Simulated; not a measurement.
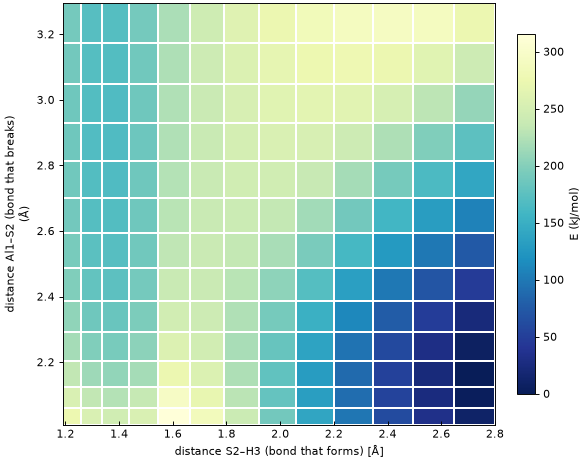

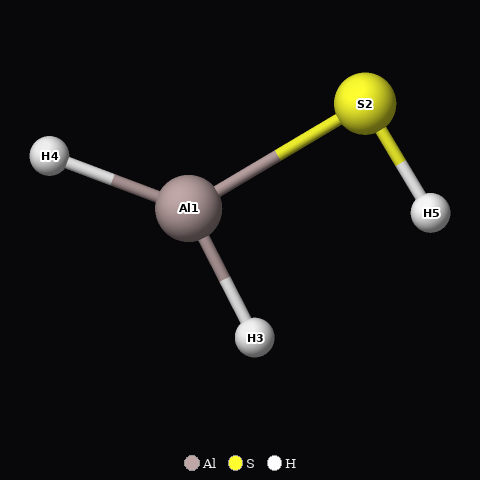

Energy landscape of the reacting system AlH₃S (fragments AlH₃S where the first distance is long, AlH + H₂S where the second is long). Coordinates scanned: (1) distance S2–H3 (bond that forms); (2) distance Al1–S2 (bond that breaks). Relaxed at each point: all other coordinates. The scan uses a 13 × 13 grid. Points are written as (first, second). All energies are given in kJ/mol relative to the lowest grid point. Energies and slopes of some neighbouring points disagree (a jump in structure or state, or too coarse a mesh). The reference is spin-restricted, so regions where a bond is pulled apart into radicals lie too high. Level of theory: RKS B3LYP-D4/def2-TZVP.

The picture shows one coloured cell a grid point. The second picture is the structure at the lowest point.

Question: Where are the lowest and the highest points?

Answer: The lowest grid point is at (2.724 Å, 2.162 Å). It lies at the edge of the scanned range, so the true minimum may lie outside. Some other grid points that lie below all their computed neighbours, which need not make them true minima: (1.384 Å, 2.872 Å) (167 kJ/mol higher). The highest grid point, (1.604 Å, 2.034 Å), lies 315 kJ/mol above the lowest.

The input of one point:

```yaml
crystal:
  periodic: [false, false, false]
  atoms:
    - { symbol: Al, position_ang: [-0.595071, -0.380314, -0.19409] }
    - { symbol: S, position_ang: [0.381885, 1.442652, 0.435668] }
    - { symbol: H, position_ang: [0.738694, -1.184612, -0.18911] }
    - { symbol: H, position_ang: [-2.093106, -0.697855, -0.516595] }
    - { symbol: H, position_ang: [1.567498, 0.820229, 0.464123] }
basis:
  gaussian: { orbitals: def2-TZVP }
hamiltonian:
  xc: { name: B3LYP }
  dispersion: d4
output:
  forces: true
relax:
  f_tol: 0.02
  max_steps: 50
  escape_saddle: false
  constraints: [{ distance: [1, 2] }, { distance: [0, 1] }]
scf:
  lower_state_search: "off"
```

The whole map (169 points run) took 26 min on 1 thread of Arm Neoverse V1, on a shared host.
